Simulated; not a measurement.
# BeB: structure types compared, part 3 of 4

Which of 2 starting structures gives the lowest energy for BeB? Each is relaxed alike.

DFT PBE, scalar-relativistic, plane waves, PAW.

### 7 Rattled and relaxed without symmetry (candidate A)

Atoms are moved at random (σ = 0.15 Å a coordinate) and the cell is strained at random by about 1.5 %.

input.yaml

```yaml
crystal:
  lattice:
    - [-0.012398545, -2.4376294519, -2.3252842422]
    - [-2.4551630891, 0.0051251759, -2.3428079631]
    - [2.4963539412, 2.5313914668, -4.7319319543]
  atoms:
    - { symbol: Be, position: [1.0356852458, 0.991302823, 0.0292276707] }
    - { symbol: Be, position: [0.4674477476, 0.5417609145, 0.4699031124] }
    - { symbol: Be, position: [0.614890774, 0.5207431068, 0.1319429988] }
    - { symbol: Be, position: [0.1523937338, 0.1227914527, 0.6008519347] }
    - { symbol: B, position: [0.3158564183, 0.2199450252, 0.2362830765] }
    - { symbol: B, position: [0.6900564113, 0.757069947, 0.763083761] }
    - { symbol: B, position: [0.7794635584, 0.9736349539, 0.4018490647] }
    - { symbol: B, position: [0.4442061108, 0.3727517768, 0.866858381] }
basis:
  ecutwfc: 420
kpoints:
  mp_grid: { grid: [12, 12, 12] }
hamiltonian:
  xc: pbe
scf:
  occupations: { method: gaussian, width: 0.1 }
output:
  forces: true
  stress: true
  eigenvalues: true
relax:
  adjacent_minimum: "off"
  f_tol: 0.015
  max_steps: 120
  cell: { stress_tol: 0.15 }
```

Command:

```sh
dft run input.yaml --threads 1 --pin off --max-ram 2560MiB --backend cpu --events-out ev --progress --plain --runs-dir out
```

Standard output:

```text
Warning: RAYON_NUM_THREADS=1 ignored (pool sized by the plan → 1); use --threads N
Engine: dft, x86_64-unknown-linux-gnu
Pseudopotentials: kind: paw
Pseudopotential: Be, paw, valence charge 2, recommended cutoff 420 eV (normal), Be.paw
Pseudopotential: B, paw, valence charge 3, recommended cutoff 420 eV (normal), B.paw
Functional definition: PBE
  parameter kappa = 0.804
  parameter beta = 0.06672455060314922
  exchange = pbe_x(kappa = kappa, mu = beta*pi^2/3)
  correlation = pbe_c(beta = beta)
Crystal: 8 atoms, lattice volume = 56.984 Å³
Basis set: ecut = 420 eV, 1105 PW (Γ), exchange–correlation on 48×48×80 points (8 copies of the dense FFT grid, shifted against one another)
Bands: 18, of which v1, the nominal top of the filled ones, is band 10 counted from 1 (9 counted from 0)
Symmetry: 1 space group operations
Space group: P1 (ITA 1), of the structure as read, at distance tolerance 3.8e-5 Å
k-points: 868 of 1728 (time reversal used)
Non-local potential: Be, projectors of the file, l = 0: 2, l = 1: 2, l = 2: 1
Non-local potential: B, projectors of the file, l = 0: 2, l = 1: 2, l = 2: 1
PAW form: soft (Blöchl's): semilocal exchange-correlation on the pseudo side does not see the compensation charge
PAW one-centre angular grid: Be, 110 points (default); XC on 64 Gauss nodes
PAW one-centre angular grid: B, 110 points (default); XC on 64 Gauss nodes
Initial density: superposition of atomic densities (neutral atoms: chi_scale 0, normalization atom), corrected by the library's trained network
Initial wavefunctions: pseudopotential atomic-orbital guess
Functional: x = pbe(κ = 0.804, μ = 0.2195149727645171), c = pbe(β = 0.06672455060314922)
SCF iter   1: F=—  HF=-987.187646 eV  |F-HF|=—  |Δ(HF+E_count)|=         —  Δρ=5.95e-3  dr2=3.35e-2  ethr=1.77e-3  ⟨swp⟩=5.9  Hψ=92550  notcnv=0  defer=34
preconditioner: auto → Kerker (q_TF=auto, 2.291 Å⁻¹)  [metal: Δε(μ)=0.001 eV  Ē_g=10.186 eV  σ=0.100 eV  W_gap=0.01  n_scr=16 (ndim 8)  ℏωp=22.0 eV  f_vac=0.000  D(μ)=2.34/eV (n_scr^D=22)]
SCF iter   2: F=—  HF=-987.182700 eV  |F-HF|=—  |Δ(HF+E_count)|=   4.95e-3  Δρ=3.46e-3  dr2=9.90e-3  ethr=1.67e-4  ⟨swp⟩=1.0  Hψ=22568  notcnv=0  defer=163
SCF iter   3: F=—  HF=-987.180380 eV  |F-HF|=—  |Δ(HF+E_count)|=   2.32e-3  Δρ=5.11e-4  dr2=2.30e-4  ethr=4.95e-5  ⟨swp⟩=2.9  Hψ=22330  notcnv=0  defer=163
SCF iter   4: F=—  HF=-987.180326 eV  |F-HF|=—  |Δ(HF+E_count)|=   5.38e-5  Δρ=1.89e-4  dr2=2.19e-5  ethr=1.15e-6  ⟨swp⟩=2.0  Hψ=20237  notcnv=0  defer=163
SCF iter   5: F=—  HF=-987.180296 eV  |F-HF|=—  |Δ(HF+E_count)|=   3.01e-5  Δρ=2.32e-5  dr2=3.11e-7  ethr=1.09e-7  ⟨swp⟩=2.2  Hψ=22312  notcnv=0  defer=165
SCF iter   6: F=-987.180296 eV  HF=-987.180296 eV  |F-HF|=1.34e-8  |Δ(HF+E_count)|=   6.25e-8  Δρ=4.59e-6  dr2=2.00e-8  ethr=5.00e-10  ⟨swp⟩=8.0  Hψ=73756  notcnv=0
SCF 1 converged in 6 iterations: F = -987.180296 eV  dr2 = 2.00e-8
relax step   1: F+E_penalty+E_count = -987.18029579 eV  Δ(F+E_penalty+E_count) = +0.000e0 eV  max|allowed force component| = 2.636e0 eV/Å  Δτ_max = 0.0000 Å  P = +5.764 GPa  Ω = 56.984 Å³  (6 SCF iters, dr2 threshold 1.00e-7 eV, accepted)
Crystal: 8 atoms, lattice volume = 57.085 Å³
Basis set: ecut = 420 eV, 1117 PW (Γ), exchange–correlation on 48×48×80 points (8 copies of the dense FFT grid, shifted against one another)
Initial density: handed on by an earlier stage of this run
Initial wavefunctions: those handed on with the density
iter 1 solved again at ethr=1.23e-3 eV; its pass at ethr=3.10e-3 eV (dr2=2.46e-1 eV) is discarded
SCF iter   1: F=—  HF=-988.688684 eV  |F-HF|=—  |Δ(HF+E_count)|=         —  Δρ=1.60e-2  dr2=2.45e-1  ethr=1.23e-3  ⟨swp⟩=1.3  Hψ=112357  notcnv=0
preconditioner: auto → Kerker (q_TF=auto, 2.291 Å⁻¹)  [metal: Δε(μ)=0.000 eV  Ē_g=10.341 eV  σ=0.100 eV  W_gap=0.00  n_scr=16 (ndim 8)  ℏωp=22.0 eV  f_vac=0.000  D(μ)=2.02/eV (n_scr^D=18)]
SCF iter   2: F=—  HF=-988.642700 eV  |F-HF|=—  |Δ(HF+E_count)|=   4.60e-2  Δρ=8.98e-3  dr2=6.95e-2  ethr=1.22e-3  ⟨swp⟩=1.0  Hψ=15624  notcnv=0
SCF iter   3: F=—  HF=-988.622339 eV  |F-HF|=—  |Δ(HF+E_count)|=   2.04e-2  Δρ=1.00e-3  dr2=7.39e-4  ethr=3.48e-4  ⟨swp⟩=2.1  Hψ=23629  notcnv=0
SCF iter   4: F=—  HF=-988.622126 eV  |F-HF|=—  |Δ(HF+E_count)|=   2.14e-4  Δρ=2.52e-4  dr2=2.88e-5  ethr=3.69e-6  ⟨swp⟩=2.0  Hψ=22553  notcnv=0
SCF iter   5: F=-988.622122 eV  HF=-988.622122 eV  |F-HF|=2.09e-7  |Δ(HF+E_count)|=   3.72e-6  Δρ=2.91e-5  dr2=5.54e-7  ethr=4.00e-9  ⟨swp⟩=4.2  Hψ=81432  notcnv=0
SCF 2 converged in 5 iterations: F = -988.622122 eV  dr2 = 5.54e-7
relax step   2: F+E_penalty+E_count = -988.62212194 eV  Δ(F+E_penalty+E_count) = -1.442e0 eV  max|allowed force component| = 2.253e0 eV/Å  Δτ_max = 0.1310 Å  P = +2.215 GPa  Ω = 57.085 Å³  energy of the carried Pulay correction = -1.095e-4 eV  (5 SCF iters, dr2 threshold 8.00e-7 eV, accepted)
Crystal: 8 atoms, lattice volume = 56.786 Å³
Basis set: ecut = 420 eV, 1107 PW (Γ), exchange–correlation on 48×48×80 points (8 copies of the dense FFT grid, shifted against one another)
iter 1 solved again at ethr=1.57e-3 eV; its pass at ethr=3.10e-3 eV (dr2=3.14e-1 eV) is discarded
SCF iter   1: F=—  HF=-990.361882 eV  |F-HF|=—  |Δ(HF+E_count)|=         —  Δρ=2.06e-2  dr2=3.13e-1  ethr=1.57e-3  ⟨swp⟩=1.3  Hψ=116304  notcnv=0
preconditioner: auto → Kerker (q_TF=auto, 2.293 Å⁻¹)  [metal: Δε(μ)=0.001 eV  Ē_g=10.596 eV  σ=0.100 eV  W_gap=0.00  n_scr=10 (ndim 8)  ℏωp=22.0 eV  f_vac=0.000  D(μ)=1.83/eV (n_scr^D=16)]
SCF iter   2: F=—  HF=-990.293380 eV  |F-HF|=—  |Δ(HF+E_count)|=   6.85e-2  Δρ=1.18e-2  dr2=1.05e-1  ethr=1.56e-3  ⟨swp⟩=1.0  Hψ=15624  notcnv=0
SCF iter   3: F=—  HF=-990.258310 eV  |F-HF|=—  |Δ(HF+E_count)|=   3.51e-2  Δρ=1.07e-3  dr2=6.03e-4  ethr=5.27e-4  ⟨swp⟩=2.9  Hψ=30349  notcnv=0  defer=1
SCF iter   4: F=—  HF=-990.258204 eV  |F-HF|=—  |Δ(HF+E_count)|=   1.06e-4  Δρ=2.18e-4  dr2=2.31e-5  ethr=3.02e-6  ⟨swp⟩=2.0  Hψ=22854  notcnv=0  defer=1
SCF iter   5: F=—  HF=-990.258202 eV  |F-HF|=—  |Δ(HF+E_count)|=   2.55e-6  Δρ=3.60e-5  dr2=8.81e-7  ethr=1.16e-7  ⟨swp⟩=2.0  Hψ=24010  notcnv=0  defer=1
SCF iter   6: F=-990.258202 eV  HF=-990.258202 eV  |F-HF|=1.19e-8  |Δ(HF+E_count)|=   8.39e-8  Δρ=9.26e-6  dr2=5.51e-8  ethr=4.00e-9  ⟨swp⟩=5.0  Hψ=62799  notcnv=0
SCF 3 converged in 6 iterations: F = -990.258202 eV  dr2 = 5.51e-8
relax step   3: F+E_penalty+E_count = -990.25820163 eV  Δ(F+E_penalty+E_count) = -1.636e0 eV  max|allowed force component| = 1.288e0 eV/Å  Δτ_max = 0.1926 Å  P = +2.330 GPa  Ω = 56.786 Å³  energy of the carried Pulay correction = +2.163e-4 eV  (6 SCF iters, dr2 threshold 8.00e-7 eV, accepted)
Crystal: 8 atoms, lattice volume = 57.004 Å³
Basis set: ecut = 420 eV, 1121 PW (Γ), exchange–correlation on 48×48×80 points (8 copies of the dense FFT grid, shifted against one another)
```

Run time: 2.6 min. Hardware: 1 thread of Intel Xeon 6975P-C (Granite Rapids), shared host.

Time ran out before the run ended; nothing from it is used below.

### 8 Candidate B: tungsten carbide type (P-6m2, No. 187)

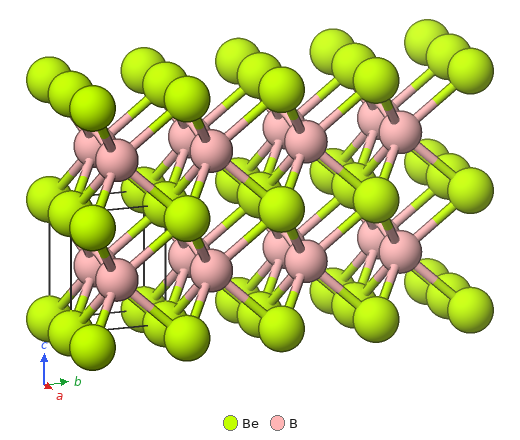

The start of candidate B, seen slightly off an axis (beryllium green, boron pink); 2×4×2 cells, with atoms on the faces drawn twice.

```xyz
2
Lattice="2.4680 0.0000 0.0000 -1.2340 2.1373 0.0000 0.0000 0.0000 2.4071" Properties=species:S:1:pos:R:3 pbc="T T T"
Be    0.0000    0.0000    0.0000
B     1.2340    0.7124    1.2036
```

### 9 Probe: one point at the start (candidate B)

input.yaml

```yaml
crystal:
  lattice:
    - [2.4679588135, 0.0, 0.0]
    - [-1.2339794067, 2.137315028, 0.0]
    - [0.0, 0.0, 2.4071201609]
  atoms:
    - { symbol: Be, position: [0.0, 0.0, 0.0] }
    - { symbol: B, position: [0.6666666667, 0.3333333333, 0.5] }
basis:
  ecutwfc: 420
kpoints:
  mp_grid: { grid: [12, 12, 8] }
hamiltonian:
  xc: pbe
scf:
  occupations: { method: gaussian, width: 0.1 }
  lower_state_search: "off"
output:
  forces: true
  stress: true
  eigenvalues: true
```

Command:

```sh
dft run input.yaml --threads 1 --pin off --max-ram 2560MiB --backend cpu --events-out ev --progress --plain --runs-dir out
```

Standard output (excerpt; [...] marks lines left out):

```text
[...]
SCF converged after 6 iterations
Free energy (F): -246.529693 eV
[...]
E sigma→0 (E₀):  -246.528191 eV
Entropy (-TS):   -0.003005 eV (-1.502 meV/atom)
Fermi energy:    11.489316 eV
[...]
--- Forces (eV/Å), atoms counted from 1 ---
  atom   1  Be     0.00000000     0.00000000     0.00000000
  atom   2  B     -0.00000000    -0.00000000     0.00000000
[...]
--- Stress (GPa, compression-positive) ---
       41.197840       0.000000       0.000000
        0.000000      41.197840       0.000000
        0.000000       0.000000      31.635508
  P = ⅓ Tr σ = 38.0104 GPa (380.104 kbar)
--- Band table (eV; the first three rows and the last of 95) ---
  k-point 0: bands = ["-3.9302", "12.4671", "16.3856", "16.3856", "22.0244", "23.6750", "23.6750"]
[...]
```

It took 0.6 s on 1 thread of Intel Xeon 6975P-C (Granite Rapids), shared host; peak memory 0.31 GiB.

Read-out: pressure 38.0 GPa, largest force 0.00 eV/Å, gap on this mesh none (metal). With stress or forces this large, a rough relaxation on a coarse mesh goes ahead of the careful one.

(Continued in part 4 of 4.)
